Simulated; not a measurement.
# Nb2TlSe4: relaxing a made-up structure

Starting from a made-up structure for Nb2TlSe4, the aim is the relaxed cell, its shortest contacts and, where a second run follows, its electronic structure.

Program: an electronic-structure code. Level of theory: DFT, PBE, plane-wave PAW, files of the set soft_1, scalar-relativistic, no spin, cell and ions relaxed at zero pressure; PAW set soft_1, in the first sound run; inputs show where later runs differ. Results are calculated unless marked as measured.

### Step 1. The starting structure

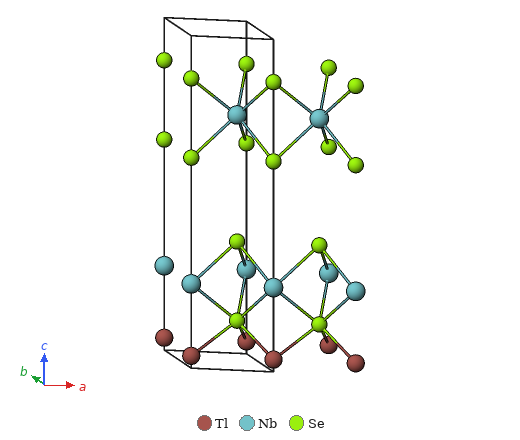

The starting structure, seen slightly off an axis (thallium brown, niobium teal, selenium green). 2×1×1 cells are drawn. Bonds to atoms that aren't drawn are left out. Some periodic images of atoms are drawn too.

### Step 2. Relaxation of the guess

The guess takes its coordinates from another compound and its volume from a rule, so the cell and any free coordinates are relaxed together.

Contents of input.yaml:

```yaml
crystal:
  lattice:
    - [3.62, 0.0, 0.0]
    - [-1.81, 3.135011962, 0.0]
    - [0.0, 0.0, 14.744]
  atoms:
    - { symbol: Tl, position: [0.0, 0.0, 0.037] }
    - { symbol: Nb, position: [0.666666667, 0.333333333, 0.751] }
    - { symbol: Nb, position: [0.0, 0.0, 0.2535] }
    - { symbol: Se, position: [0.0, 0.0, 0.8716] }
    - { symbol: Se, position: [0.666666667, 0.333333333, 0.1322] }
    - { symbol: Se, position: [0.666666667, 0.333333333, 0.3701] }
    - { symbol: Se, position: [0.0, 0.0, 0.6331] }
kpoints:
  mp_grid: { grid: [9, 9, 2] }
scf:
  occupations: { method: fermi_dirac, width: 0.05 }
hamiltonian:
  xc: pbe
  pseudopotentials: { kind: paw, paw: { folder: soft_1 } }
relax:
  f_tol: 0.015
  max_steps: 70
  cell: {}
output:
  forces: true
  stress: true
```

Launch:

```bash
$ dft run input.yaml --threads 4 --pin off --max-ram 10240MiB --backend cpu --events-out ev --progress --plain --runs-dir out
```

Numbers of over 12 decimals in the logs are rounded to 6 here.

What it wrote:

```text
Engine: dft, aarch64-unknown-linux-gnu
Pseudopotentials: kind: paw
Pseudopotential: Tl, paw, valence charge 13, recommended cutoff 420 eV (normal), soft_1/Tl.paw
Pseudopotential: Nb, paw, valence charge 13, recommended cutoff 420 eV (normal), soft_1/Nb.paw
Pseudopotential: Se, paw, valence charge 16, recommended cutoff 420 eV (normal), soft_1/Se.paw
Functional definition: PBE
  parameter kappa = 0.804
  parameter beta = 0.066725
  exchange = pbe_x(kappa = kappa, mu = beta*pi^2/3)
  correlation = pbe_c(beta = beta)
Crystal: 7 atoms, lattice volume = 167.326 Å³
Basis set: ecut = 420 eV, 3217 PW (Γ), exchange–correlation on 50×50×200 points (8 copies of the dense FFT grid, shifted against one another)
Bands: 62, of which v1, the nominal top of the filled ones, is band 52 counted from 1 (51 counted from 0)
Symmetry: 6 space group operations
Space group: P3m1 (ITA 156), of the structure as read, at distance tolerance 5.5e-5 Å
k-points: 24 of 162 (time reversal used)
Non-local potential: Tl, projectors of the file, l = 0: 2, l = 1: 2, l = 2: 2, l = 3: 1
Non-local potential: Nb, projectors of the file, l = 0: 3, l = 1: 2, l = 2: 2, l = 3: 1
Non-local potential: Se, projectors of the file, l = 0: 2, l = 1: 2, l = 2: 3, l = 3: 1
PAW form: soft (Blöchl's): semilocal exchange-correlation on the pseudo side does not see the compensation charge
PAW one-centre angular grid: Tl, 590 points (default); XC on 64 Gauss nodes
PAW one-centre angular grid: Nb, 590 points (default); XC on 64 Gauss nodes
PAW one-centre angular grid: Se, 590 points (default); XC on 64 Gauss nodes
Initial density: superposition of atomic densities (chi_scale 0.1, normalization cell, long waves of neutral atoms (reshape's long-wave potential 2.40 eV rms, cloud 2.84 Å wide))
Initial wavefunctions: pseudopotential atomic-orbital guess
Functional: x = pbe(κ = 0.804, μ = 0.219515), c = pbe(β = 0.066725)
SCF iter   1: F=—  HF=-42430.718982 eV  |F-HF|=—  |Δ(HF+E_count)|=         —  Δρ=4.64e-2  dr2=1.12e1  ethr=3.10e-3  ⟨swp⟩=6.9  Hψ=5791  notcnv=0
preconditioner: auto → LDOS  [metal: Δε(μ)=0.075 eV  Ē_g=9.266 eV  σ=0.050 eV  W_gap=0.33  n_scr=52 (ndim 8)  ℏωp=19.7 eV  f_vac=0.091  D(μ)=4.32/eV (n_scr^D=28)  β→1.0]
SCF iter   2: F=—  HF=-42429.455675 eV  |F-HF|=—  |Δ(HF+E_count)|=    1.26e0  Δρ=2.83e-2  dr2=4.95e0  ethr=3.10e-3  ⟨swp⟩=3.8  Hψ=3427  notcnv=0  defer=35
SCF iter   3: F=—  HF=-42428.778093 eV  |F-HF|=—  |Δ(HF+E_count)|=   6.78e-1  Δρ=5.43e-3  dr2=1.42e-1  ethr=3.10e-3  ⟨swp⟩=2.9  Hψ=2237  notcnv=0  defer=34
SCF iter   4: F=—  HF=-42428.760285 eV  |F-HF|=—  |Δ(HF+E_count)|=   1.78e-2  Δρ=1.52e-3  dr2=1.52e-2  ethr=1.38e-4  ⟨swp⟩=2.0  Hψ=2670  notcnv=0  defer=34
SCF iter   5: F=—  HF=-42428.759635 eV  |F-HF|=—  |Δ(HF+E_count)|=   6.50e-4  Δρ=7.34e-4  dr2=2.21e-3  ethr=1.48e-5  ⟨swp⟩=2.0  Hψ=2287  notcnv=0  defer=34
SCF iter   6: F=—  HF=-42428.759514 eV  |F-HF|=—  |Δ(HF+E_count)|=   1.21e-4  Δρ=2.32e-4  dr2=6.01e-4  ethr=2.15e-6  ⟨swp⟩=2.0  Hψ=2170  notcnv=0  defer=34
SCF iter   7: F=—  HF=-42428.759492 eV  |F-HF|=—  |Δ(HF+E_count)|=   2.21e-5  Δρ=9.01e-5  dr2=7.23e-5  ethr=5.84e-7  ⟨swp⟩=2.0  Hψ=1569  notcnv=0  defer=34
SCF iter   8: F=—  HF=-42428.759482 eV  |F-HF|=—  |Δ(HF+E_count)|=   9.77e-6  Δρ=4.01e-5  dr2=5.80e-6  ethr=7.02e-8  ⟨swp⟩=2.0  Hψ=1757  notcnv=0  defer=34
SCF iter   9: F=—  HF=-42428.759481 eV  |F-HF|=—  |Δ(HF+E_count)|=   5.11e-7  Δρ=1.67e-5  dr2=9.28e-7  ethr=5.63e-9  ⟨swp⟩=2.0  Hψ=2401  notcnv=0  defer=34
SCF iter  10: F=-42428.759481 eV  HF=-42428.759481 eV  |F-HF|=5.45e-8  |Δ(HF+E_count)|=   4.04e-8  Δρ=5.32e-6  dr2=7.62e-8  ethr=9.71e-11  ⟨swp⟩=3.0  Hψ=6173  notcnv=0
SCF 1 converged in 10 iterations: F = -42428.759481 eV  dr2 = 7.62e-8
  greatest PAW one-centre occupation: 1.000 electrons in one spin orbital (limit 2), on the Se atom at site 4 (counted from 0), in its partial waves of l = 2
relax step   1: F+E_penalty+E_count = -42428.75948129 eV  Δ(F+E_penalty+E_count) = +0.000e0 eV  max|allowed force component| = 5.206e0 eV/Å  Δτ_max = 0.0000 Å  P = +4.548 GPa  Ω = 167.326 Å³  (10 SCF iters, dr2 threshold 1.00e-7 eV, accepted)
Crystal: 7 atoms, lattice volume = 170.011 Å³
Basis set: ecut = 420 eV, 3289 PW (Γ), exchange–correlation on 50×50×200 points (8 copies of the dense FFT grid, shifted against one another)
Initial density: handed on by an earlier stage of this run
Initial wavefunctions: those handed on with the density
iter 1 solved again at ethr=1.66e-3 eV; its pass at ethr=3.10e-3 eV (dr2=1.71e0 eV) is discarded
SCF iter   1: F=—  HF=-42430.979001 eV  |F-HF|=—  |Δ(HF+E_count)|=         —  Δρ=1.68e-2  dr2=1.73e0  ethr=1.66e-3  ⟨swp⟩=1.2  Hψ=6961  notcnv=0
preconditioner: auto → LDOS  [metal: Δε(μ)=0.100 eV  Ē_g=9.424 eV  σ=0.050 eV  W_gap=0.45  n_scr=52 (ndim 8)  ℏωp=19.5 eV  f_vac=0.113  D(μ)=3.53/eV (n_scr^D=8)  β→1.0]
SCF iter   2: F=—  HF=-42430.969300 eV  |F-HF|=—  |Δ(HF+E_count)|=   9.70e-3  Δρ=1.27e-2  dr2=1.32e0  ethr=1.66e-3  ⟨swp⟩=3.4  Hψ=3372  notcnv=0  defer=5
SCF iter   3: F=—  HF=-42430.779071 eV  |F-HF|=—  |Δ(HF+E_count)|=   1.90e-1  Δρ=1.66e-3  dr2=8.06e-3  ethr=1.29e-3  ⟨swp⟩=2.9  Hψ=2283  notcnv=0  defer=30
SCF iter   4: F=—  HF=-42430.779637 eV  |F-HF|=—  |Δ(HF+E_count)|=   5.65e-4  Δρ=5.91e-4  dr2=8.63e-4  ethr=7.82e-6  ⟨swp⟩=2.0  Hψ=2830  notcnv=0  defer=30
SCF iter   5: F=—  HF=-42430.779597 eV  |F-HF|=—  |Δ(HF+E_count)|=   4.02e-5  Δρ=2.61e-4  dr2=1.68e-4  ethr=8.38e-7  ⟨swp⟩=2.0  Hψ=2025  notcnv=0  defer=30
SCF iter   6: F=—  HF=-42430.779587 eV  |F-HF|=—  |Δ(HF+E_count)|=   9.47e-6  Δρ=6.38e-5  dr2=1.48e-5  ethr=1.64e-7  ⟨swp⟩=2.0  Hψ=2018  notcnv=0  defer=30
SCF iter   7: F=—  HF=-42430.779588 eV  |F-HF|=—  |Δ(HF+E_count)|=   1.00e-6  Δρ=2.82e-5  dr2=2.99e-6  ethr=1.44e-8  ⟨swp⟩=2.0  Hψ=1950  notcnv=0  defer=30
SCF iter   8: F=-42430.779588 eV  HF=-42430.779588 eV  |F-HF|=3.37e-7  |Δ(HF+E_count)|=   2.65e-7  Δρ=9.54e-6  dr2=4.19e-7  ethr=6.80e-10  ⟨swp⟩=5.0  Hψ=5465  notcnv=0
SCF 2 converged in 8 iterations: F = -42430.779588 eV  dr2 = 4.19e-7
  greatest PAW one-centre occupation: 1.000 electrons in one spin orbital (limit 2), on the Se atom at site 3 (counted from 0), in its partial waves of l = 2
relax step   2: F+E_penalty+E_count = -42430.77958805 eV  Δ(F+E_penalty+E_count) = -2.020e0 eV  max|allowed force component| = 3.182e0 eV/Å  Δτ_max = 0.1950 Å  P = +3.623 GPa  Ω = 170.011 Å³  energy of the carried Pulay correction = -2.992e-4 eV  (8 SCF iters, dr2 threshold 7.00e-7 eV, accepted)
Crystal: 7 atoms, lattice volume = 172.142 Å³
[...]
SCF 3 converged in 8 iterations: F = -42432.074201 eV  dr2 = 1.19e-7
relax step   3: F+E_penalty+E_count = -42432.07420139 eV  Δ(F+E_penalty+E_count) = -1.295e0 eV  max|allowed force component| = 1.249e0 eV/Å  Δτ_max = 0.1949 Å  P = +2.811 GPa  Ω = 172.142 Å³  energy of the carried Pulay correction = -5.334e-4 eV  (8 SCF iters, dr2 threshold 7.00e-7 eV, accepted)
[... from here on, the SCF cycles and remarks between the steps are left out ...]
relax step   4: F+E_penalty+E_count = -42432.70107702 eV  Δ(F+E_penalty+E_count) = -6.269e-1 eV  max|allowed force component| = 3.240e-1 eV/Å  Δτ_max = 0.2000 Å  P = +1.125 GPa  Ω = 175.263 Å³  energy of the carried Pulay correction = -8.711e-4 eV  (8 SCF iters, dr2 threshold 7.00e-7 eV, accepted)
relax step   5: F+E_penalty+E_count = -42432.81475412 eV  Δ(F+E_penalty+E_count) = -1.137e-1 eV  max|allowed force component| = 1.180e-1 eV/Å  Δτ_max = 0.2000 Å  P = -0.466 GPa  Ω = 179.035 Å³  energy of the carried Pulay correction = -1.271e-3 eV  (8 SCF iters, dr2 threshold 7.00e-7 eV, accepted)
relax step   6: F+E_penalty+E_count = -42432.81992580 eV  Δ(F+E_penalty+E_count) = -5.172e-3 eV  max|allowed force component| = 6.583e-2 eV/Å  Δτ_max = 0.0312 Å  P = +0.053 GPa  Ω = 176.371 Å³  energy of the carried Pulay correction = -9.895e-4 eV  (6 SCF iters, dr2 threshold 7.00e-7 eV, accepted)
relax step   7: F+E_penalty+E_count = -42432.82270610 eV  Δ(F+E_penalty+E_count) = -2.780e-3 eV  max|allowed force component| = 9.611e-2 eV/Å  Δτ_max = 0.0412 Å  P = -0.038 GPa  Ω = 174.713 Å³  energy of the carried Pulay correction = -8.120e-4 eV  (7 SCF iters, dr2 threshold 2.71e-7 eV, accepted)
relax step   8: F+E_penalty+E_count = -42432.82691527 eV  Δ(F+E_penalty+E_count) = -4.209e-3 eV  max|allowed force component| = 1.363e-2 eV/Å  Δτ_max = 0.0533 Å  P = -0.002 GPa  Ω = 173.538 Å³  energy of the carried Pulay correction = -6.852e-4 eV  (7 SCF iters, dr2 threshold 5.77e-7 eV, accepted)
relax step   9: F+E_penalty+E_count = -42432.82777344 eV  Δ(F+E_penalty+E_count) = -8.582e-4 eV  max|allowed force component| = 1.317e-2 eV/Å  Δτ_max = 0.0720 Å  P = +0.042 GPa  Ω = 171.432 Å³  energy of the carried Pulay correction = -4.557e-4 eV  (11 SCF iters, accepted)
relax step  10: F+E_penalty+E_count = -42432.82798403 eV  Δ(F+E_penalty+E_count) = -2.106e-4 eV  max|allowed force component| = 2.465e-3 eV/Å  Δτ_max = 0.0134 Å  P = +0.005 GPa  Ω = 172.012 Å³  energy of the carried Pulay correction = -5.192e-4 eV  (7 SCF iters, dr2 threshold 2.39e-8 eV, accepted)
Basis set: ecut = 420 eV, 3349 PW (Γ), exchange–correlation on 48×48×240 points (8 copies of the dense FFT grid, shifted against one another)
Initial wavefunctions: pseudopotential atomic-orbital guess (no wavefunctions were taken with the density)
iter 1 solved again at ethr=1.05e-7 eV; its pass at ethr=3.10e-3 eV (dr2=1.08e-4 eV) is discarded
SCF iter   1: F=—  HF=-42432.797402 eV  |F-HF|=—  |Δ(HF+E_count)|=         —  Δρ=1.39e-3  dr2=1.35e-4  ethr=1.05e-7  ⟨swp⟩=3.7  Hψ=9200  notcnv=0
preconditioner: auto → LDOS  [metal: Δε(μ)=0.021 eV  Ē_g=9.092 eV  σ=0.050 eV  W_gap=0.10  n_scr=54 (ndim 8)  ℏωp=19.4 eV  f_vac=0.080  D(μ)=4.39/eV (n_scr^D=28)  β→1.0]
SCF iter   2: F=—  HF=-42432.829380 eV  |F-HF|=—  |Δ(HF+E_count)|=   3.20e-2  Δρ=7.81e-5  dr2=1.13e-4  ethr=1.05e-7  ⟨swp⟩=2.0  Hψ=2066  notcnv=0
SCF iter   3: F=—  HF=-42432.829347 eV  |F-HF|=—  |Δ(HF+E_count)|=   3.26e-5  Δρ=4.49e-5  dr2=2.47e-6  ethr=1.05e-7  ⟨swp⟩=2.0  Hψ=1765  notcnv=0
SCF iter   4: F=—  HF=-42432.829386 eV  |F-HF|=—  |Δ(HF+E_count)|=   3.88e-5  Δρ=1.39e-5  dr2=7.81e-7  ethr=2.40e-9  ⟨swp⟩=2.0  Hψ=2677  notcnv=0
SCF iter   5: F=—  HF=-42432.829386 eV  |F-HF|=—  |Δ(HF+E_count)|=   5.95e-9  Δρ=4.59e-6  dr2=2.20e-7  ethr=7.58e-10  ⟨swp⟩=3.0  Hψ=2933  notcnv=0
SCF iter   6: F=—  HF=-42432.829386 eV  |F-HF|=—  |Δ(HF+E_count)|=   1.44e-9  Δρ=1.45e-6  dr2=1.52e-8  ethr=2.13e-10  ⟨swp⟩=2.0  Hψ=1710  notcnv=0
SCF iter   7: F=—  HF=-42432.829386 eV  |F-HF|=—  |Δ(HF+E_count)|=   2.63e-9  Δρ=3.50e-7  dr2=6.34e-10  ethr=1.48e-11  ⟨swp⟩=2.0  Hψ=1925  notcnv=0
SCF iter   8: F=—  HF=-42432.829386 eV  |F-HF|=—  |Δ(HF+E_count)|=  4.37e-11  Δρ=1.20e-7  dr2=7.06e-11  ethr=1.00e-12  ⟨swp⟩=2.0  Hψ=2036  notcnv=0
SCF iter   9: F=-42432.829386 eV  HF=-42432.829386 eV  |F-HF|=0.00e0  |Δ(HF+E_count)|=    0.00e0  Δρ=3.41e-8  dr2=1.97e-12  ethr=1.00e-12  ⟨swp⟩=4.0  Hψ=4475  notcnv=0
SCF 11 converged in 9 iterations: F = -42432.829386 eV  dr2 = 1.97e-12
relax step  11: F+E_penalty+E_count = -42432.82938600 eV  Δ(F+E_penalty+E_count) = -1.402e-3 eV  max|allowed force component| = 2.963e-3 eV/Å  Δτ_max = 0.0000 Å  P = +0.012 GPa  Ω = 172.012 Å³  stress off target by 3.97e-2 GPa  SCF on the basis re-selected at this cell (its energy is not comparable with the rows above)  (9 SCF iters)
basis re-selected at this cell: Δ(F+E_penalty+E_count) = -1.402e-3 eV, ΔP = +0.008 GPa vs the last step (what re-selecting the basis moved, of the pressure what is left beyond the Pulay correction that the steps carried, after the strain that the cell walked since its last selection, with what the two solves' SCF thresholds leave and, on support functions, any second-order correction that the steps lacked; it is no measure of the basis error at this ecutwfc). The dense FFT grid was sized anew with the basis: this SCF ran on 24×24×120 points, the steps before it on 25×25×100, so part of this shift can come from that change (see relax.cell in the input reference). [rest of the remark cut]
SCF converged after 9 iterations
Free energy (F): -42432.829386 eV
Harris-Foulkes:  -42432.829386 eV  (|F-HF|=0.00e0)
Internal energy: -42432.791442 eV  (E = F + TS)
E sigma→0 (E₀):  -42432.810414 eV
Entropy (-TS):   -0.037944 eV (-5.421 meV/atom)
Fermi energy:    9.620314 eV
--- Per-component energies (eV) ---
  E_band       = -1788.980481
  E_kinetic    = 1452.019691
  E_local      = -15125.218172  (includes V_loc(G=0)·N_el)
  E_nonlocal   = -913.875429
  E_hartree    = 7455.179763
  E_xc         = -858.333957
  E_vxc        = -886.651259  (∫ρ·V_xc dr)
  E_paw        = -24868.497872  (= ΣΔE_a)
  E_vpaw       = -1225.613362  (= ΣTr[D̂ρ^β])
  E_aug_tail   = -0.001459  (compensation charges beyond the density's cutoff)
  E_ewald      = -9574.064007
  E_smearing   = -0.037944  (= −TS)
  E_closure    = -0.000000  (closes the sum)
  Σ components = -42432.829386   (vs F -42432.829386, Δ=0.00e0)
--- Forces (eV/Å), atoms counted from 1 ---
  atom   1  Tl     0.00000000     0.00000000     0.00161159
  atom   2  Nb     0.00000000     0.00000000     0.00065672
  atom   3  Nb    -0.00000000    -0.00000000     0.00049552
  atom   4  Se     0.00000000     0.00000000    -0.00112028
  atom   5  Se    -0.00000000    -0.00000000     0.00032190
  atom   6  Se    -0.00000000    -0.00000000    -0.00296258
  atom   7  Se     0.00000000     0.00000000     0.00099757
  max |Σ_I F_I| component: 4.33e-7 eV/Å
--- Stress (GPa, compression-positive) ---
       -0.001502       0.000000      -0.000000
        0.000000      -0.001502      -0.000000
       -0.000000      -0.000000       0.039653
  P = ⅓ Tr σ = 0.0122 GPa (0.122 kbar)
--- Relaxed structure (10 steps of the walk, 10 accepted, 1 SCFs on fresh bases) ---
  F+E_penalty+E_count = -42432.82938600 eV   max|allowed force component| = 2.963e-3 eV/Å   (the final SCF, on the basis selected at the relaxed cell)
  cell:  # Å, volume = 172.0117 Å³
    - [3.496255, 0.0, 0]
    - [-1.748127, 3.027845, 0]
    - [0, 0, 16.248801]
  atoms:
    - { symbol: Tl, position: [-2.945489658856906e-17, -5.286776276965749e-18, 0.015334] }
    - { symbol: Nb, position: [0.666667, 0.333333, 0.717312] }
    - { symbol: Nb, position: [-2.945489658856906e-17, -5.286776276965752e-18, 0.293826] }
    - { symbol: Se, position: [-2.945489658856906e-17, -5.286776276965751e-18, 0.819997] }
    - { symbol: Se, position: [0.666667, 0.333333, 0.190670] }
    - { symbol: Se, position: [0.666667, 0.333333, 0.395712] }
    - { symbol: Se, position: [-2.9454896588569064e-17, -5.286776276965754e-18, 0.615649] }
```

It took 69 s on 4 threads of Arm Neoverse V2, shared host; peak memory 0.62 GiB; 4.4 min of CPU time.

Step by step:

```csv
step,energy less that of the first step (eV),largest force component (eV/Å),pressure (GPa),volume (Å³)
1,0.0000,5.2064,4.55,167.33
2,-2.0201,3.1820,3.62,170.01
3,-3.3147,1.2486,2.81,172.14
4,-3.9416,0.3240,1.12,175.26
5,-4.0553,0.1180,-0.47,179.04
6,-4.0604,0.0658,0.05,176.37
7,-4.0632,0.0961,-0.04,174.71
8,-4.0674,0.0136,0.00,173.54
9,-4.0683,0.0132,0.04,171.43
10,-4.0685,0.0025,0.00,172.01
11*,-4.0699,0.0030,0.01,172.01
```

Relaxation steps marked * repeat the geometry before them on a plane-wave basis chosen anew for their cell, so energy and pressure can jump there.

Forces are held to the 6 operations that the run works with; a distortion that breaks them can't arise in this run.

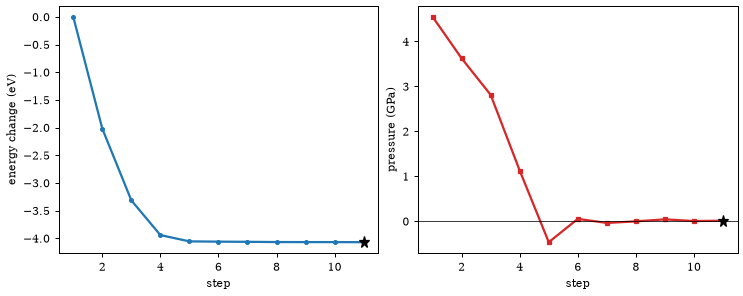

Energy and pressure along the relaxation. Stars mark steps on a basis chosen anew.

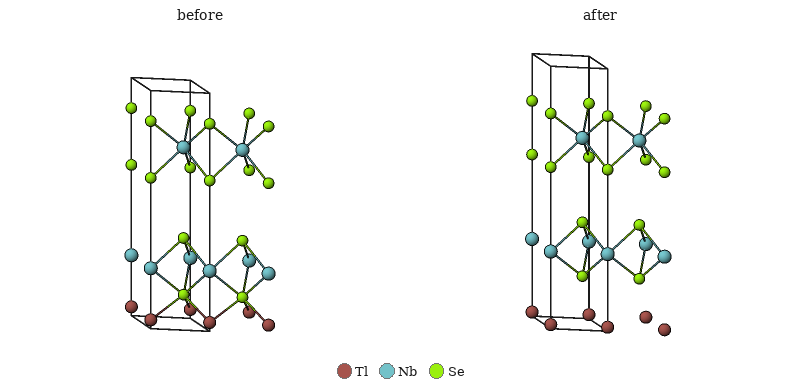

Before and after, at one scale. Bonds to atoms that aren't drawn are left out.

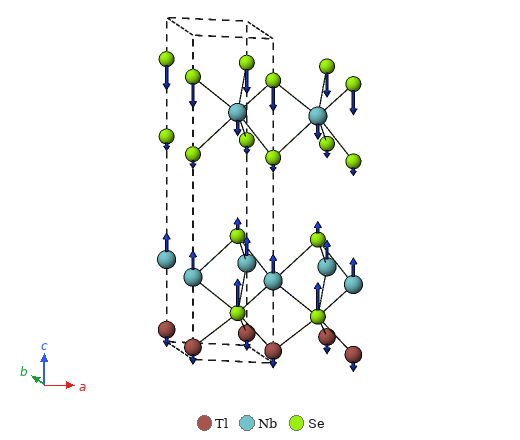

Displacements in the relaxation, exaggerated, measured against the changing cell; the longest in the cell stands for 0.95 Å. Bonds to atoms that aren't drawn are left out. 2×1×1 cells are drawn. Some periodic images of atoms are drawn too.

```csv
"conventional cell, symmetrised",before,after,change
a (Å),3.620,3.496,-3.4 %
b (Å),3.620,3.496,-3.4 %
c (Å),14.744,16.249,+10.2 %
volume (Å³/atom),23.90,24.57,+2.8 %
```

The atoms that moved most (Å, as changes of fractional coordinates times the final cell):

```csv
atom,dx,dy,dz,length
Se5,0.000,0.000,0.950,0.950
Se4,0.000,0.000,-0.838,0.838
Nb3,0.000,0.000,0.655,0.655
Nb2,0.000,0.000,-0.547,0.547
Se6,0.000,0.000,0.416,0.416
Tl1,0.000,0.000,-0.352,0.352
Se7,0.000,0.000,-0.284,0.284
```

Numbers from this step:

```
free energy             : -42432.8294 eV
energy at zero smearing : -42432.8104 eV
smearing term TS        : 0.03794 eV
Fermi energy            : 9.620 eV
electrons               : 103
symmetry operations     : 6
pressure                : 0.01222 GPa
```

Shortest distances by pair of elements, guess and relaxed (not always the same contact):

```csv
pair,guess (Å),relaxed (Å)
Nb–Se,2.706,2.608
Se–Tl,2.439,3.174
Se–Se,3.508,3.320
Tl–Tl,3.620,3.496
Nb–Nb,3.620,3.496
```

The relaxation ends with a largest force component of 0.0030 eV/Å and a pressure of 0.01 GPa.

(Part 1 of 2 ends here.)

[Logs are printed without paths, hosts, clocks, repeated set-up lines and the standing remarks that a program may print on its own settings, such as how far it seeks lower states.]

[Hosts, paths, dates, database ids (printed as entryN), source tags and the programs' standing remarks are cut or masked in the printed files.]
